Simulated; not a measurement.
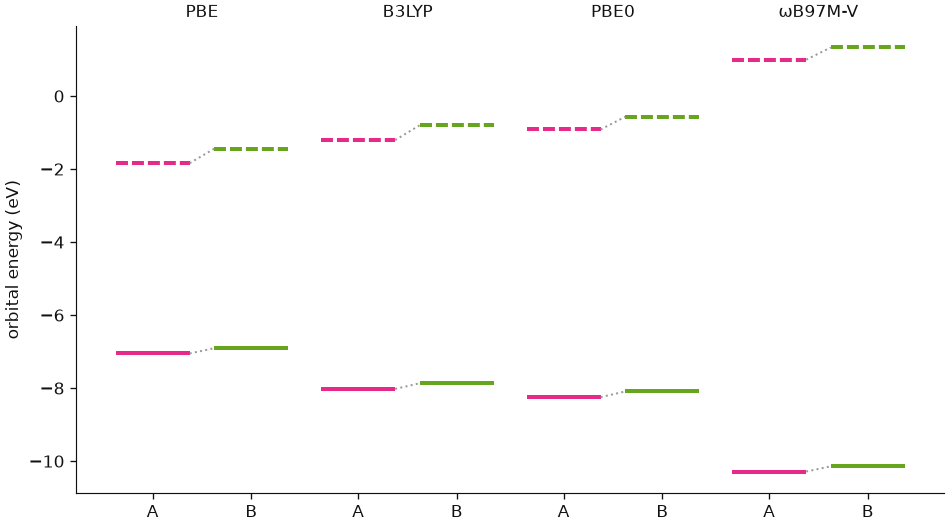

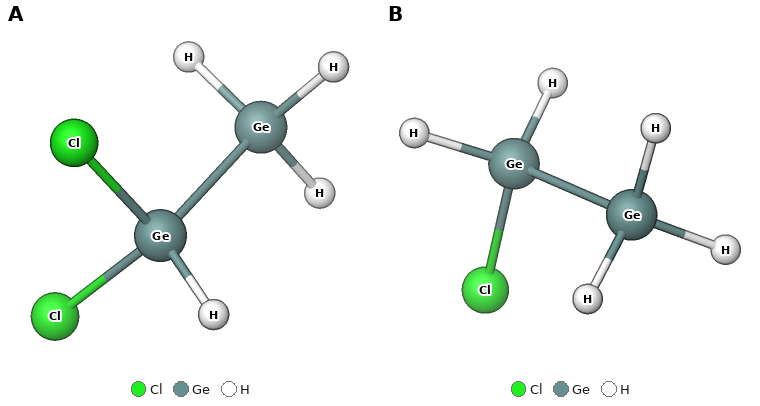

One change: A, Ge₂H₄Cl₂ (SMILES [Cl][GeH]([Cl])[GeH3]), becomes B, Ge₂H₅Cl (SMILES [Cl][GeH2][GeH3]). Cl on Ge is replaced by H. HOMO (solid) and LUMO (dashed) computed in def2-TZVPP at PBE0-D4/def2-TZVP geometries, both minima by their frequencies, gas phase. Empty levels above zero depend strongly on the basis.

What does the change do to HOMO and LUMO?

Answer. PBE: the HOMO rises by 0.14 eV, the LUMO rises by 0.40 eV, and the separation goes from 5.21 to 5.47 eV. B3LYP: the HOMO rises by 0.16 eV, the LUMO rises by 0.41 eV, and the separation goes from 6.82 to 7.07 eV. PBE0: the HOMO rises by 0.16 eV, the LUMO rises by 0.35 eV, and the separation goes from 7.33 to 7.52 eV. ωB97M-V: the HOMO rises by 0.14 eV, the LUMO rises by 0.34 eV, and the separation goes from 11.28 to 11.47 eV.

Do the functionals agree on the effect?

Answer. They agree on the direction for both levels; the HOMO shift lies between 0.14 and 0.16 eV and the LUMO shift between 0.34 and 0.41 eV, while the separations themselves differ by up to 6.1 eV between functionals.
